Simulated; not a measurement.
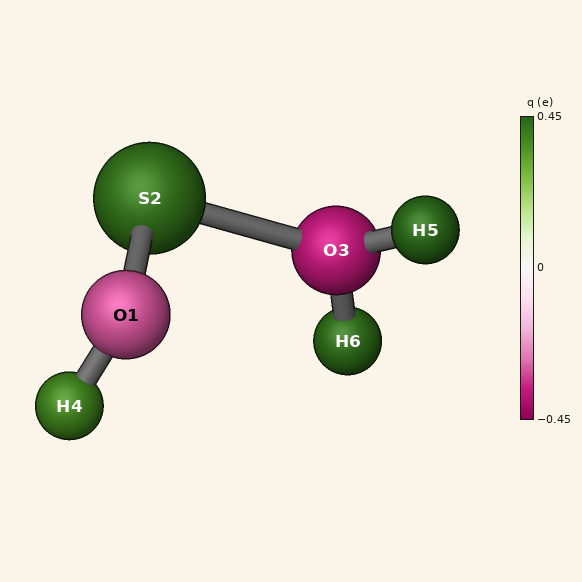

Atoms are coloured by their Mulliken charges. State: charge +1, singlet. The geometry was computed by an optimisation with PBE0-D4/def2-TZVP. No frequency run is at hand to confirm it as a minimum. Method: RKS PBE0-D4/def2-TZVP.

Q: Which atom carries the highest charge (most positive or least negative)?

A: H5 (0.44 e).

Q: And the lowest?

A: O3 (−0.37 e).

Give the Mulliken charges atom by atom.

| atom | value (e) |
| --- | --- |
| O1 | −0.30 |
| S2 | 0.41 |
| O3 | −0.37 |
| H4 | 0.39 |
| H5 | 0.44 |
| H6 | 0.43 |

Mulliken values depend strongly on the basis set and can even reverse the polarity of a bond.

The PBE0-D4/def2-TZVP run behind this (6 atoms in its input) took 15 s on 2 threads of Arm Neoverse V2. The host was shared, so the time is rough. The program was a development build.
